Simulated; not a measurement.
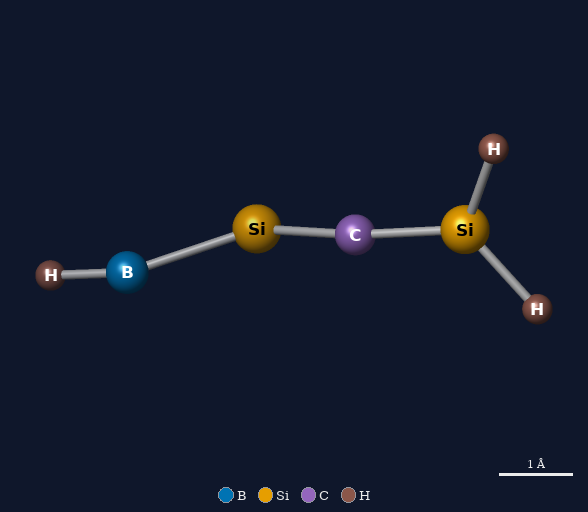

A ball-and-stick model of a molecule.

The geometry was computed by an optimisation with PBE0-D4/def2-TZVP. No frequency run is at hand to confirm it as a minimum.

> Give the formula.

CH₃BSi₂, 7 atoms: 1 carbon, 3 hydrogen, 1 boron and 2 silicon.

> Give the symmetry (Schoenflies symbol).

Cs.

> How many bonds of each kind are drawn?

2 C–Si, 2 Si–H, 1 B–Si, 1 B–H. Sticks follow a distance rule.

> How many atoms are distinct by symmetry?

6: 1 B, 1 Si, 1 C, 1 Si, 1 H, 2 H.

More results for the same structure follow; atom numbers are the same in all pictures, views and colours differ.

### Geometry

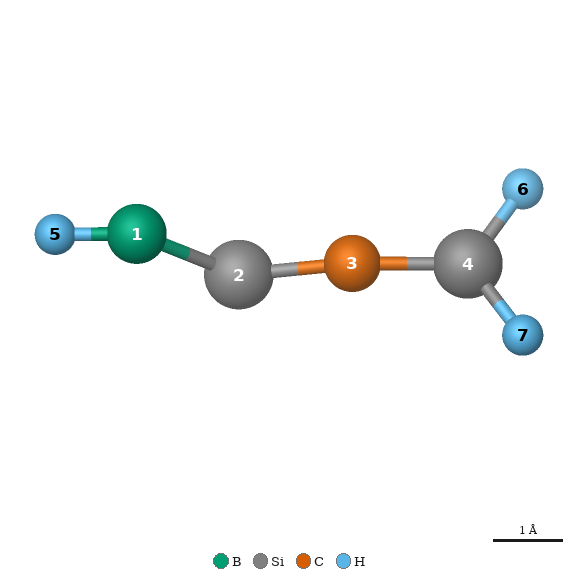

The atoms are numbered. No frequency run is at hand to confirm it as a minimum.

Estimate the angles Si2–B1–H5, B1–Si2–C3, Si2–C3–Si4, C3–Si4–H6, H6–Si4–H7.

```json
{"angle": "Si2–B1–H5", "degrees": "141.3"}
{"angle": "B1–Si2–C3", "degrees": "131.0"}
{"angle": "Si2–C3–Si4", "degrees": "168.6"}
{"angle": "C3–Si4–H6", "degrees": "122.8"}
{"angle": "H6–Si4–H7", "degrees": "114.3"}
```

### Electronic properties

No frequency run is at hand to confirm it as a minimum. Method: RKS PBE0-D4/def2-TZVPP.

> Estimate the HOMO energy (Kohn–Sham orbital).

−5.79 eV.

> Estimate the dispersion correction.

−15.4 kJ/mol.

> What is the HOMO–LUMO gap?

2.30 eV.

### Dipole moment

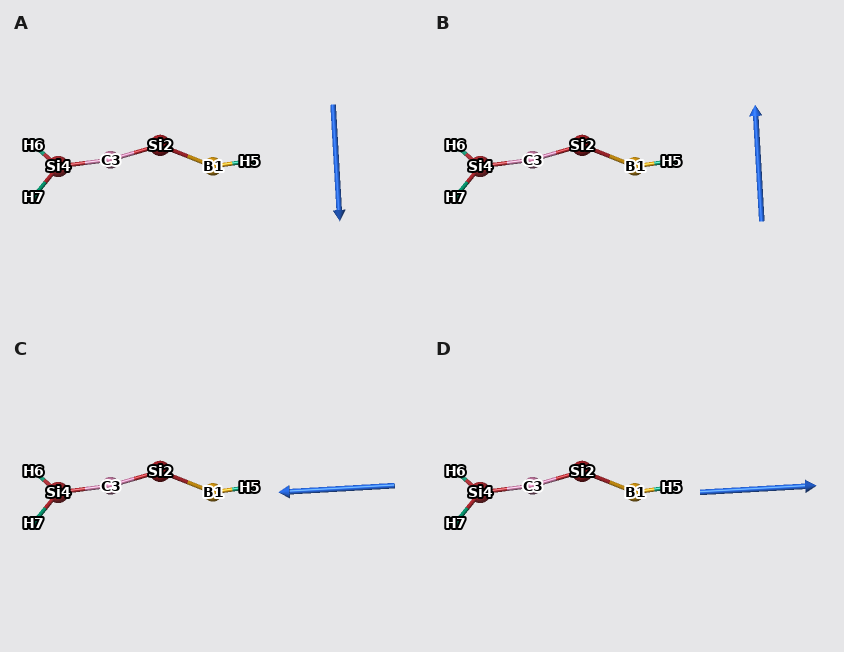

The same molecule four times, each with an arrow. No frequency run is at hand to confirm it as a minimum. Level of theory: RKS PBE0-D4/def2-TZVP.

> Which arrow points along the dipole moment, from the negative to the positive end?

C. The dipole moment is 0.41 D; it points from the side of H5 to the side of H6, H7 (the outermost atoms at the two ends).

### Charges

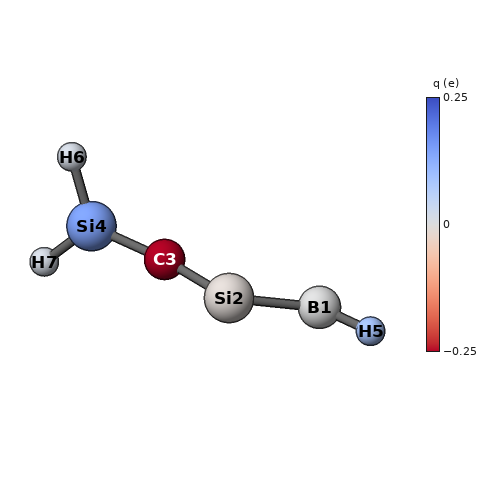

Atoms are coloured by their Mulliken charges. No frequency run is at hand to confirm it as a minimum. Method: RKS PBE0-D4/def2-TZVP.

> Which atom carries the highest charge (most positive or least negative)?

Si4 (0.14 e).

> And the lowest?

C3 (−0.25 e).

List the Mulliken charges.

| atom | value (e) |
| --- | --- |
| B1 | 0.00 |
| Si2 | −0.01 |
| C3 | −0.25 |
| Si4 | 0.14 |
| H5 | 0.09 |
| H6 | 0.01 |
| H7 | 0.01 |

Mulliken values depend strongly on the basis set and can even reverse the polarity of a bond.

Wall time of the runs with 7 atoms in the input: PBE0-D4/def2-TZVPP, 4.9 s; PBE0-D4/def2-TZVP, 45 s. They ran on 2 threads of Arm Neoverse N1. Launch command: `dft run in.yaml --threads 2 --pin off --events-out ev --progress --plain --max-ram 4352MiB`. Each time covers all that its run computed. The hosts were shared with other jobs. The program was a development build.
